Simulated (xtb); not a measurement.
# C2H6N2Si (SMILES CN[SiH2]C#N) at GFN2-xTB

Aim: a geometry optimisation of C2H6N2Si. 

The results are computed with xtb 6.7.1.

5 further runs of the same task are left out: 5 set aside as unsound or not needed.

## (1) The molecule

The species is C2H6N2Si (11 atoms), meant as a singlet with charge 0. SMILES: `CN[SiH2]C#N`. All atoms were displaced at random from a relaxed shape. The run starts from this shape.

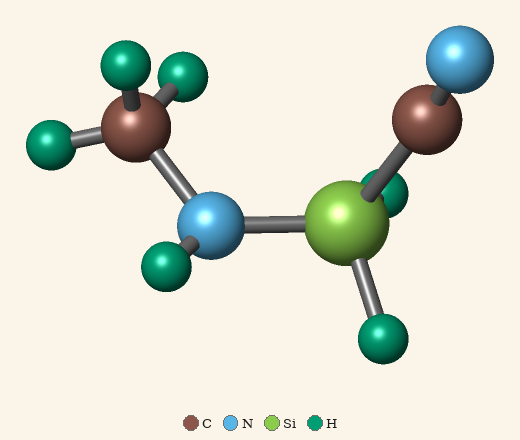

The structure, seen from a chosen angle (carbon brown, nitrogen blue, silicon green, hydrogen teal).

## (2) A structure relaxation at GFN2-xTB

input.xyz reads:

```xyz
11

C     -1.05903000    -0.79541000     0.91798000
N      0.34189000    -0.19017000     0.81179000
Si     1.05063000     0.13572000    -0.60154000
C      0.29357000     1.52511000    -1.66718000
N     -0.24055000     2.49494000    -2.08532000
H     -1.84136000     0.02429000     0.92018000
H     -1.27355000    -1.35909000    -0.04261000
H     -1.29694000    -1.40305000     1.77633000
H      0.48320000     0.22991000     1.65481000
H      2.42882000     0.62853000    -0.21849000
H      1.05310000    -1.04735000    -1.51001000
```

Launch:

```console
$ xtb input.xyz --gfn 2 --chrg 0 -o vtight > out.txt
```

Log:

```text
* xtb version 6.7.1
[...]
          :  # basis functions                  32          :
[...]
          :  # electrons                        28          :
[...]
          :  Hamiltonian                  GFN2-xTB          :
[...]
          :  net charge                          0          :
          :  unpaired electrons                  0          :
[...]
   *** convergence criteria satisfied after 13 iterations ***
[...]
   *** GEOMETRY OPTIMIZATION CONVERGED AFTER 18 ITERATIONS ***
[...]
   *** convergence criteria satisfied after 3 iterations ***
[...]
         ::                     SUMMARY                     ::
         :::::::::::::::::::::::::::::::::::::::::::::::::::::
         :: total energy             -14.876322090046 Eh    ::
         :: gradient norm              0.000053517561 Eh/a0 ::
         :: HOMO-LUMO gap              3.848377409100 eV    ::
         ::.................................................::
         :: SCC energy               -15.107762099597 Eh    ::
         :: -> isotropic ES            0.027444299119 Eh    ::
         :: -> anisotropic ES          0.004542679247 Eh    ::
         :: -> anisotropic XC          0.022537346956 Eh    ::
         :: -> dispersion             -0.006282782028 Eh    ::
         :: repulsion energy           0.231440009551 Eh    ::
         :: add. restraining           0.000000000000 Eh    ::
         :: total charge              -0.000000000000 e     ::
         :::::::::::::::::::::::::::::::::::::::::::::::::::::
[...]
        14        2.0000           -0.3812115             -10.3733 (HOMO)
        15                         -0.2397862              -6.5249 (LUMO)
[...]
     #   Z          covCN         q      C6AA      α(0)
     1   6 C        3.711    -0.024    21.142     6.571
     2   7 N        2.588    -0.321    28.262     7.895
     3  14 Si       3.567     0.477    99.242    19.167
     4   6 C        1.788     0.000    31.213     9.030
     5   7 N        0.911    -0.213    25.640     7.323
     6   1 H        0.924     0.027     2.631     2.537
     7   1 H        0.925     0.038     2.471     2.458
     8   1 H        0.924     0.039     2.467     2.456
     9   1 H        0.861     0.147     1.420     1.867
    10   1 H        0.919    -0.091     5.272     3.591
    11   1 H        0.919    -0.079     4.878     3.454
[...]
     #   Z sym  total        # sym  WBO       # sym  WBO       # sym  WBO
 ---------------------------------------------------------------------------
     1   6 C    3.982 --     2 N    1.037     7 H    0.990     8 H    0.982
                             6 H    0.980
     2   7 N    3.277 --     3 Si   1.148     1 C    1.037     9 H    0.962
     3  14 Si   3.832 --     2 N    1.148    11 H    0.882    10 H    0.879
                             4 C    0.844
     4   6 C    3.872 --     5 N    2.926     3 Si   0.844
     5   7 N    3.023 --     4 C    2.926
     6   1 H    0.999 --     1 C    0.980
     7   1 H    0.999 --     1 C    0.990
     8   1 H    0.998 --     1 C    0.982
     9   1 H    0.978 --     2 N    0.962
    10   1 H    0.992 --     3 Si   0.879
    11   1 H    0.994 --     3 Si   0.882
[...]
molecular dipole:
                 x           y           z       tot (Debye)
 q only:        0.252      -0.743       0.658
   full:        0.287      -0.978       1.005       3.638
molecular quadrupole (traceless):
[...]
          | TOTAL ENERGY              -14.876322090046 Eh   |
          | GRADIENT NORM               0.000053517561 Eh/α |
          | HOMO-LUMO GAP               3.848377409100 eV   |
           -------------------------------------------------
[...]
```

Standard error:

```text
normal termination of xtb
```

It also wrote xtbopt.xyz:

```text
11
 energy: -14.876322090046 gnorm: 0.000053517561 xtb: 6.7.1
C           -1.08541834388814       -0.77484711126705        0.87753462617894
N            0.25669307778363       -0.24170676605124        0.82294873990833
Si           1.08472027110664        0.15395693607630       -0.62445486098311
C            0.29902765968763        1.57248272954364       -1.57554126376752
N           -0.21158043015750        2.43746780551443       -2.12806652710672
H           -1.84733771800150        0.01216075976216        0.87887082246262
H           -1.25269322204393       -1.40763288846846        0.00850841998565
H           -1.21017756657812       -1.37926775451915        1.77794508013953
H            0.48755384374141        0.26784168783230        1.66267131628461
H            2.41440713834928        0.60196901509110       -0.22388645011992
H            1.00458529000060       -0.99899441351408       -1.52058990298240
```

Run time: 0.061 s. Hardware: 1 thread of AMD EPYC 9R45 (Zen 5), shared host.

Steps, from the record of the run:

| step | energy from the first frame kept (eV) |
| --- | --- |
| 0 | 0.0000 |
| 1 | -0.5607 |
| 2 | -0.6506 |
| 3 | -0.6638 |
| 4 | -0.6725 |
| 5 | -0.6747 |
| 6 | -0.6761 |
| 7 | -0.6764 |
| 8 | -0.6764 |
| 9 | -0.6765 |
| 10 | -0.6766 |
| 11 | -0.6766 |
| 12 | -0.6766 |
| 13 | -0.6766 |
| 14 | -0.6766 |
| 15 | -0.6767 |
| 16 | -0.6767 |
| 17 | -0.6767 |

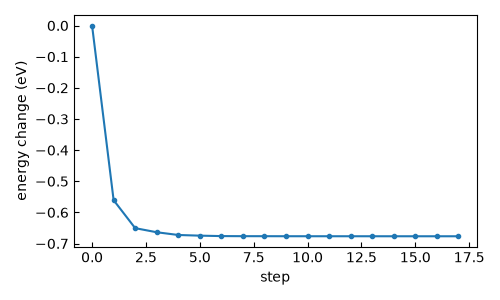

Energy along the run.

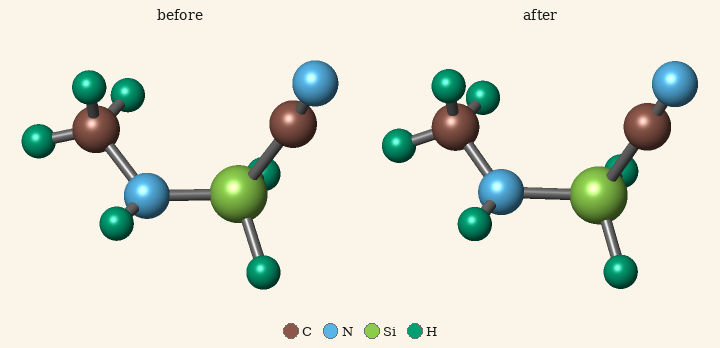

Before and after, at one scale.

After the run. Bond lengths: C1–N2 1.445 Å, N2–Si3 1.714 Å, Si3–C4 1.880 Å, C4–N5 1.146 Å, C1–H6 1.095 Å, C1–H7 1.088 Å, C1–H8 1.092 Å, N2–H9 1.009 Å, Si3–H10 1.459 Å, Si3–H11 1.462 Å. Some angles: C1–N2–Si3 124.5°, N2–Si3–C4 113.6°, Si3–C4–N5 177.9°, C1–N2–H9 111.6°, Si3–N2–H9 118.4°, N2–C1–H6 112.4°, N2–C1–H7 109.1°, N2–C1–H8 110.0°, N2–Si3–H10 106.2°, N2–Si3–H11 108.0°.

## (3) Outcome

Level: GFN2-xTB.

| quantity | value |
| --- | --- |
| total energy at the end | -14.87632 Eh |
| dipole moment | 3.64 D |
| HOMO energy | -10.37 eV |
| LUMO energy | -6.52 eV |
| HOMO–LUMO gap | 3.85 eV |
| dispersion energy | -16.50 kJ/mol |
| mean polarisability (D4 model) | 66.3 bohr³ |

What this shows: At the final geometry: Bond lengths: C1–N2 1.445 Å, N2–Si3 1.714 Å, Si3–C4 1.880 Å, C4–N5 1.146 Å, C1–H6 1.095 Å, C1–H7 1.088 Å, C1–H8 1.092 Å, N2–H9 1.009 Å, Si3–H10 1.459 Å, Si3–H11 1.462 Å. Some angles: C1–N2–Si3 124.5°, N2–Si3–C4 113.6°, Si3–C4–N5 177.9°, C1–N2–H9 111.6°, Si3–N2–H9 118.4°, N2–C1–H6 112.4°, N2–C1–H7 109.1°, N2–C1–H8 110.0°, N2–Si3–H10 106.2°, N2–Si3–H11 108.0°. The optimisation took 18 steps and changed the energy by -0.677 eV.
